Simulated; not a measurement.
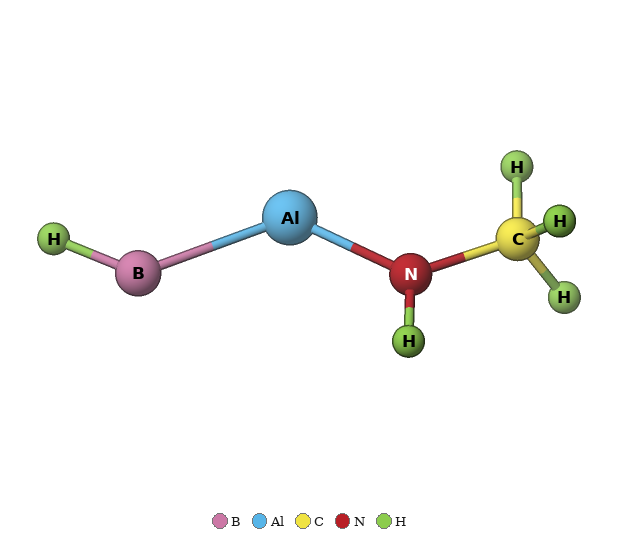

Computed geometry: PBE0-D4/def2-TZVP optimisation. No frequency run is at hand to confirm it as a minimum. Method: RKS PBE0-D4/def2-TZVPP.

Computed properties:

The species is CH₅AlBN.
- HOMO energy (Kohn–Sham orbital): −5.16 eV
- LUMO energy (Kohn–Sham orbital): −2.76 eV
- HOMO–LUMO gap: 2.40 eV
- dispersion correction: −13.4 kJ/mol

Time and hardware: the PBE0-D4/def2-TZVPP run behind this (9 atoms in its input) took 2.3 s of wall time on 2 threads of Arm Neoverse V2. The host was shared with other jobs. The program was a development build.
